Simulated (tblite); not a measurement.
Run report: C8H14, geometry relaxation

System: C8H14.
Method: GFN2-xTB geometry optimisation, gas phase (tblite 0.8.0).

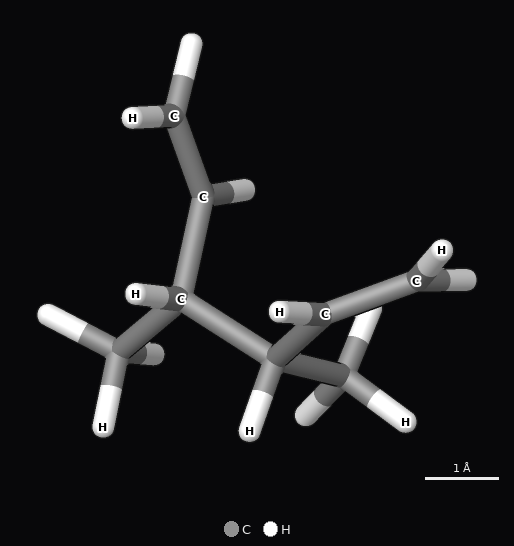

Figure 1. The structure as given in the input (stick view, seen at a tilt).

Input file
```
{"job": {"xc": "GFN2-xTB", "basis": "xTB", "kind": "relax"}, "charge": 0, "multiplicity": 1}
C      1.944300     1.933900    -0.520000
C      1.430100     1.069900     0.357300
C      0.921900    -0.341600     0.103500
C      1.178000    -0.840400    -1.332900
C     -0.581600    -0.462300     0.548300
C     -1.065200    -1.917900     0.542800
C     -1.531000     0.373300    -0.299600
C     -2.261400     1.385500     0.189500
H      2.019400     1.712200    -1.576500
H      2.271500     2.914900    -0.190600
H      1.387300     1.379500     1.407700
H      1.491000    -0.994600     0.768200
H      0.628800    -0.270700    -2.069100
H      2.250800    -0.789200    -1.567200
H      0.888800    -1.890000    -1.427700
H     -0.642500    -0.114800     1.596100
H     -0.377300    -2.546500     1.127100
H     -2.053500    -2.000500     1.005500
H     -1.137200    -2.328500    -0.459400
H     -1.615200     0.121000    -1.344800
H     -2.223100     1.682800     1.232800
H     -2.934200     1.943300    -0.463000
```

The first line tells a small driver script what to run in tblite; the rest is the geometry in Å.

Command:
```bash
OMP_NUM_THREADS=1 python <driver script> task.json out
```

Output
```
step      E/eV     max force
  0    -658.55610    1.276
  1    -658.58881    0.906
  2    -658.60742    0.320
  3    -658.61903    0.282
  4    -658.62606    0.181
  5    -658.63081    0.209
  6    -658.63580    0.170
  7    -658.63914    0.186
  8    -658.64122    0.124
  9    -658.64248    0.087
 10    -658.64364    0.075
 11    -658.64488    0.095
 12    -658.64615    0.090
 13    -658.64716    0.078
 14    -658.64789    0.053
 15    -658.64851    0.051
 16    -658.64907    0.060
 17    -658.64954    0.046
 18    -658.64993    0.043
 19    -658.65033    0.045
 20    -658.65079    0.051
 21    -658.65123    0.049
 22    -658.65158    0.036
 23    -658.65158    0.036
 24    -658.65173    0.034
 25    -658.65208    0.032
 26    -658.65214    0.031
 27    -658.65223    0.028
 28    -658.65245    0.028
 29    -658.65253    0.028
 30    -658.65271    0.025
 31    -658.65283    0.025
 32    -658.65301    0.028
 33    -658.65317    0.028
 34    -658.65332    0.034
 35    -658.65344    0.029
 36    -658.65358    0.032
 37    -658.65374    0.036
 38    -658.65390    0.034
 39    -658.65404    0.028
 40    -658.65417    0.026
 41    -658.65429    0.026
 42    -658.65443    0.030
 43    -658.65460    0.030
 44    -658.65480    0.033
 45    -658.65505    0.035
 46    -658.65526    0.029
 47    -658.65539    0.028
 48    -658.65547    0.019
 49    -658.65556    0.024
 50    -658.65567    0.028
 51    -658.65580    0.030
 52    -658.65592    0.027
 53    -658.65602    0.023
 54    -658.65613    0.024
 55    -658.65623    0.024
 56    -658.65633    0.024
 57    -658.65642    0.025
 58    -658.65652    0.025
 59    -658.65665    0.031
 60    -658.65680    0.032
 61    -658.65695    0.027
 62    -658.65710    0.031
 63    -658.65729    0.034
 64    -658.65752    0.039
 65    -658.65775    0.029
 66    -658.65792    0.023
 67    -658.65807    0.028
 68    -658.65821    0.027
 69    -658.65832    0.029
 70    -658.65840    0.016
 71    -658.65844    0.021
 72    -658.65848    0.017
 73    -658.65851    0.015
 74    -658.65855    0.015
 75    -658.65859    0.014
 76    -658.65863    0.015
 77    -658.65866    0.013
 78    -658.65871    0.014
 79    -658.65876    0.016
 80    -658.65884    0.020
 81    -658.65891    0.021
 82    -658.65898    0.018
 83    -658.65904    0.016
 84    -658.65910    0.017
 85    -658.65914    0.014
 86    -658.65917    0.013
 87    -658.65920    0.015
 88    -658.65923    0.014
 89    -658.65926    0.010
 90    -658.65929    0.009
 91    -658.65930    0.009
 92    -658.65932    0.011
 93    -658.65934    0.009
 94    -658.65935    0.009
 95    -658.65937    0.009
 96    -658.65938    0.008
 97    -658.65940    0.010
 98    -658.65943    0.014
 99    -658.65948    0.015
100    -658.65954    0.014
101    -658.65958    0.015
102    -658.65962    0.016
103    -658.65966    0.013
104    -658.65972    0.017
105    -658.65978    0.017
106    -658.65983    0.018
107    -658.65988    0.016
108    -658.65993    0.017
109    -658.66000    0.018
110    -658.66006    0.016
111    -658.66010    0.018
112    -658.66015    0.016
113    -658.66019    0.014
114    -658.66025    0.020
115    -658.66032    0.022
116    -658.66040    0.025
117    -658.66051    0.030
118    -658.66065    0.024
119    -658.66076    0.021
120    -658.66084    0.021
121    -658.66091    0.019
122    -658.66100    0.014
123    -658.66107    0.016
124    -658.66113    0.015
125    -658.66116    0.013
126    -658.66120    0.011
127    -658.66123    0.010
128    -658.66126    0.016
129    -658.66128    0.011
130    -658.66130    0.012
131    -658.66135    0.014
132    -658.66139    0.015
133    -658.66143    0.013
134    -658.66144    0.009
135    -658.66146    0.008
136    -658.66147    0.007
137    -658.66148    0.008
138    -658.66149    0.006
139    -658.66149    0.006
140    -658.66150    0.007
141    -658.66151    0.008
142    -658.66152    0.007
143    -658.66153    0.007
144    -658.66153    0.007
145    -658.66154    0.007
146    -658.66155    0.008
147    -658.66156    0.010
148    -658.66158    0.009
149    -658.66159    0.007
150    -658.66160    0.009
151    -658.66162    0.011
152    -658.66164    0.012
153    -658.66167    0.011
154    -658.66169    0.011
155    -658.66171    0.010
156    -658.66173    0.010
157    -658.66176    0.012
158    -658.66178    0.009
159    -658.66180    0.010
160    -658.66183    0.013
161    -658.66186    0.017
162    -658.66189    0.020
163    -658.66193    0.015
164    -658.66196    0.020
165    -658.66200    0.016
166    -658.66203    0.017
167    -658.66208    0.018
168    -658.66211    0.014
169    -658.66214    0.013
170    -658.66217    0.009
171    -658.66219    0.009
172    -658.66221    0.009
173    -658.66222    0.009
174    -658.66223    0.008
175    -658.66224    0.008
176    -658.66225    0.007
177    -658.66226    0.005
178    -658.66227    0.005
179    -658.66228    0.006
180    -658.66228    0.006
181    -658.66229    0.006
182    -658.66229    0.006
183    -658.66230    0.005
184    -658.66230    0.005
185    -658.66231    0.005
186    -658.66231    0.005
187    -658.66232    0.005
188    -658.66233    0.005
189    -658.66233    0.006
190    -658.66234    0.008
191    -658.66235    0.009
192    -658.66236    0.008
193    -658.66237    0.005
194    -658.66238    0.005
195    -658.66238    0.005
196    -658.66239    0.004
197    -658.66240    0.004
```

Trajectory as extended XYZ (Å, eV, eV/Å), 5 of the 12 frames kept, from step=0 to step=197
```
22
Properties=species:S:1:pos:R:3:forces:R:3 step=0 energy=-658.55610
C     1.9443    1.9339   -0.5200   -0.4490  -0.5160   0.4470
C     1.4301    1.0699    0.3573    0.1260   0.2240  -0.2530
C     0.9219   -0.3416    0.1035   -0.2610   0.3810  -0.3720
C     1.1780   -0.8404   -1.3329    0.2430  -0.1670   0.3220
C    -0.5816   -0.4623    0.5483   -0.1110   0.2500  -0.2490
C    -1.0652   -1.9179    0.5428    0.1610  -0.2610   0.3240
C    -1.5310    0.3733   -0.2996   -0.0900   0.7800   1.0060
C    -2.2614    1.3855    0.1895    0.4260  -0.7120  -0.5740
H     2.0194    1.7122   -1.5765    0.0360   0.0880   0.2250
H     2.2715    2.9149   -0.1906   -0.0370  -0.2770  -0.1810
H     1.3873    1.3795    1.4077   -0.0810  -0.1990  -0.3490
H     1.4910   -0.9946    0.7682    0.0380  -0.0960   0.1680
H     0.6288   -0.2707   -2.0691   -0.0520   0.1620  -0.0470
H     2.2508   -0.7892   -1.5672   -0.3460   0.1130   0.1220
H     0.8888   -1.8900   -1.4277   -0.0130   0.1720   0.0760
H    -0.6425   -0.1148    1.5961    0.0610   0.0550  -0.3510
H    -0.3773   -2.5465    1.1271   -0.1740   0.1730  -0.2010
H    -2.0535   -2.0005    1.0055    0.1620   0.1360  -0.0920
H    -1.1372   -2.3285   -0.4594    0.0360   0.0640  -0.0660
H    -1.6152    0.1210   -1.3448    0.0700  -0.1090   0.0050
H    -2.2231    1.6828    1.2328    0.0060  -0.0850  -0.3150
H    -2.9342    1.9433   -0.4630    0.2470  -0.1770   0.3530
22
Properties=species:S:1:pos:R:3:forces:R:3 step=53 energy=-658.65602
C     1.8485    1.9059   -0.5216   -0.0030  -0.0040   0.0020
C     1.3515    1.0595    0.3599    0.0120  -0.0080   0.0070
C     0.9121   -0.3561    0.1131   -0.0030   0.0000  -0.0020
C     1.1584   -0.8214   -1.3185   -0.0030  -0.0030   0.0050
C    -0.5669   -0.4853    0.5610    0.0010  -0.0130   0.0070
C    -1.0518   -1.9365    0.5435   -0.0030  -0.0030  -0.0030
C    -1.4662    0.3677   -0.2807   -0.0040  -0.0110   0.0090
C    -2.1454    1.4043    0.1714    0.0040  -0.0020  -0.0110
H     2.0040    1.6479   -1.5545    0.0020   0.0160   0.0010
H     2.1267    2.9077   -0.2395    0.0030  -0.0070  -0.0080
H     1.2193    1.3826    1.3858    0.0060   0.0060   0.0010
H     1.4983   -1.0016    0.7830   -0.0020   0.0150   0.0010
H     0.6183   -0.2022   -2.0294    0.0160  -0.0050  -0.0010
H     2.2212   -0.7653   -1.5453   -0.0130   0.0070  -0.0030
H     0.8423   -1.8535   -1.4442    0.0130  -0.0020   0.0010
H    -0.6196   -0.1258    1.5953    0.0020   0.0000   0.0030
H    -0.3700   -2.5734    1.1041   -0.0160   0.0010  -0.0060
H    -2.0381   -1.9974    0.9991    0.0080  -0.0140   0.0000
H    -1.1277   -2.3150   -0.4727    0.0010   0.0040   0.0030
H    -1.5501    0.0730   -1.3179   -0.0200   0.0100   0.0040
H    -2.0903    1.7142    1.2028    0.0090   0.0050  -0.0140
H    -2.7851    1.9901   -0.4667   -0.0100   0.0080   0.0030
22
Properties=species:S:1:pos:R:3:forces:R:3 step=107 energy=-658.65988
C     1.7763    1.9233   -0.5023   -0.0040   0.0010   0.0010
C     1.3215    1.0546    0.3802   -0.0060  -0.0040   0.0060
C     0.8979   -0.3638    0.1242   -0.0060   0.0000  -0.0050
C     1.1574   -0.8187   -1.3085    0.0030  -0.0030   0.0010
C    -0.5836   -0.5141    0.5630   -0.0030  -0.0030   0.0020
C    -1.0474   -1.9709    0.5312   -0.0040  -0.0010   0.0020
C    -1.4846    0.3405   -0.2769   -0.0070   0.0070   0.0000
C    -2.0311    1.4703    0.1306    0.0020  -0.0150  -0.0010
H     1.9020    1.6862   -1.5441    0.0010   0.0070   0.0010
H     2.0475    2.9247   -0.2127    0.0010   0.0000  -0.0030
H     1.2134    1.3593    1.4145    0.0130   0.0080   0.0050
H     1.4877   -1.0038    0.7961    0.0000   0.0060  -0.0130
H     0.5674   -0.2423   -2.0159    0.0080  -0.0020   0.0130
H     2.2107   -0.6879   -1.5475   -0.0050  -0.0080  -0.0050
H     0.9155   -1.8718   -1.4266   -0.0070   0.0080   0.0060
H    -0.6421   -0.1596    1.5986    0.0010  -0.0060   0.0070
H    -0.3599   -2.6045    1.0881    0.0030   0.0020  -0.0060
H    -2.0333   -2.0545    0.9838   -0.0070   0.0060  -0.0030
H    -1.1136   -2.3398   -0.4892    0.0060   0.0010   0.0010
H    -1.6804   -0.0252   -1.2760    0.0070  -0.0010  -0.0010
H    -1.8643    1.8563    1.1234    0.0080   0.0030  -0.0100
H    -2.6677    2.0612   -0.5062   -0.0030  -0.0040   0.0020
22
Properties=species:S:1:pos:R:3:forces:R:3 step=143 energy=-658.66153
C     1.6847    1.9479   -0.4570    0.0050   0.0020   0.0000
C     1.3420    1.0244    0.4207   -0.0060  -0.0040   0.0010
C     0.9004   -0.3815    0.1288    0.0020  -0.0020  -0.0030
C     1.1431   -0.8003   -1.3177    0.0000   0.0000  -0.0030
C    -0.5830   -0.5262    0.5670    0.0030   0.0000  -0.0010
C    -1.0438   -1.9834    0.5544   -0.0010   0.0000   0.0010
C    -1.4798    0.3132   -0.2926   -0.0010  -0.0040   0.0010
C    -1.9451    1.4989    0.0515    0.0000   0.0030  -0.0030
H     1.6955    1.7689   -1.5176    0.0040   0.0000  -0.0020
H     1.9762    2.9370   -0.1456    0.0000   0.0000   0.0030
H     1.3456    1.2713    1.4760    0.0020   0.0010   0.0030
H     1.4852   -1.0477    0.7778    0.0030   0.0030   0.0010
H     0.5447   -0.2066   -2.0026    0.0000   0.0010   0.0000
H     2.1934   -0.6653   -1.5675   -0.0020   0.0010   0.0010
H     0.8962   -1.8494   -1.4580   -0.0020   0.0020   0.0000
H    -0.6437   -0.1560    1.5971   -0.0040   0.0020  -0.0020
H    -0.3772   -2.6024    1.1514    0.0030  -0.0010   0.0010
H    -2.0464   -2.0571    0.9707   -0.0030   0.0010   0.0040
H    -1.0700   -2.3774   -0.4583    0.0000  -0.0010  -0.0010
H    -1.7406   -0.1126   -1.2524   -0.0010  -0.0030   0.0020
H    -1.7068    1.9489    1.0014    0.0000  -0.0020   0.0010
H    -2.5808    2.0748   -0.5996   -0.0010   0.0030  -0.0010
22
Properties=species:S:1:pos:R:3:forces:R:3 step=197 energy=-658.66240
C     1.7176    1.9503   -0.4140    0.0030  -0.0010  -0.0010
C     1.3454    1.0151    0.4391    0.0000   0.0020   0.0010
C     0.8907   -0.3793    0.1153    0.0020   0.0010  -0.0020
C     1.1074   -0.7579   -1.3462    0.0000  -0.0010  -0.0010
C    -0.5869   -0.5319    0.5702    0.0000   0.0030  -0.0010
C    -1.0301   -1.9943    0.5948    0.0000  -0.0010  -0.0010
C    -1.4999    0.2774   -0.3017   -0.0010   0.0010   0.0000
C    -1.9315    1.4887   -0.0065   -0.0010   0.0020   0.0000
H     1.7436    1.7935   -1.4778    0.0000   0.0000  -0.0030
H     2.0206    2.9276   -0.0771   -0.0020   0.0000   0.0020
H     1.3391    1.2408    1.4993    0.0000   0.0000   0.0020
H     1.4834   -1.0644    0.7371   -0.0010  -0.0010   0.0010
H     0.5187   -0.1242   -2.0035   -0.0010  -0.0010   0.0010
H     2.1584   -0.6456   -1.6036   -0.0020   0.0010   0.0000
H     0.8275   -1.7939   -1.5181   -0.0020  -0.0010   0.0010
H    -0.6446   -0.1396    1.5922    0.0000   0.0000   0.0010
H    -0.3561   -2.5899    1.2069    0.0010  -0.0010   0.0030
H    -2.0317   -2.0694    1.0131   -0.0010  -0.0010   0.0010
H    -1.0510   -2.4148   -0.4074    0.0020  -0.0020  -0.0030
H    -1.8000   -0.1945   -1.2280    0.0000   0.0020  -0.0030
H    -1.6526    1.9830    0.9097    0.0010  -0.0010   0.0010
H    -2.5784    2.0426   -0.6659    0.0010  -0.0010   0.0000
```

Key numbers

```csv
quantity,value
outcome,converged
total energy,−658.6624 eV
hardware,"1 CPU thread, shared host"
wall time,1 s
peak memory,1.3 GiB
```

Hardware: one thread of Arm Neoverse V2. The machine was shared with other jobs.
